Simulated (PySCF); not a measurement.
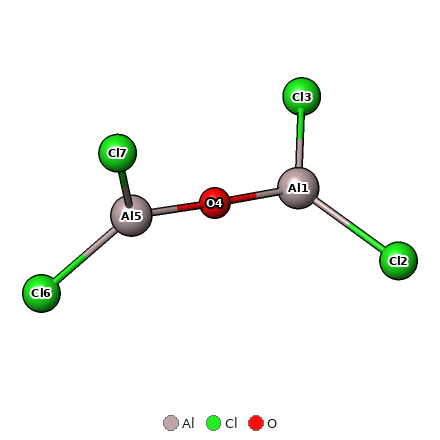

Al₂OCl₄, singlet. Vertical core-electron binding energies by ΔSCF (SCAN, pcX-2 on the ionised atom (unc-x2c-TZVPall on a metal), pcseg-1 elsewhere, spin-free X2C; PySCF 2.14.0, at a PBE0-D3(BJ)/def2-SVP geometry (no frequency check)), gas phase, against the vacuum level. One atom of each kind was ionised; within a panel, areas follow the number of like atoms and 2j + 1 (2p levels are split by first-order spin-orbit coupling, an approximation), each panel is scaled alone, Gaussians of 0.4 eV full width. Only the regions named are shown.

**Predict the Cl 2p, Al 2p and Al 1s photoelectron lines.**

```csv
level,atoms,binding energy (eV)
Cl 2p1/2,"Cl2, Cl3, Cl6, Cl7",208.1
Cl 2p3/2,"Cl2, Cl3, Cl6, Cl7",206.4
Al 2p1/2,"Al1, Al5",83.0
Al 2p3/2,"Al1, Al5",82.5
Al 1s,"Al1, Al5",1569.3
```

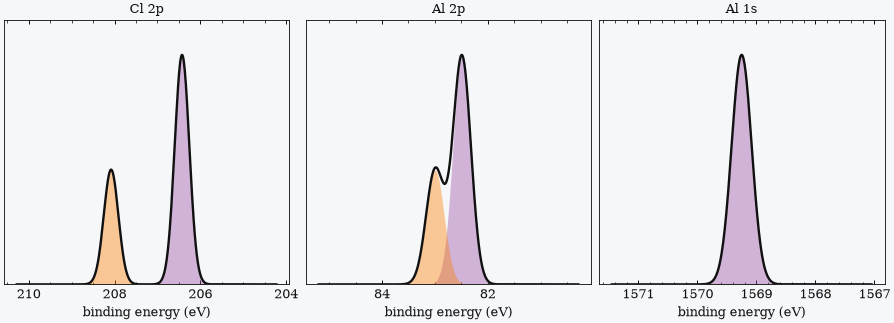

The PySCF run behind this (7 atoms in its input) took 19 s of wall time on one thread of Intel Xeon at 2.6 GHz, with a peak memory of 0.55 GiB. The host was shared, so the time is rough.
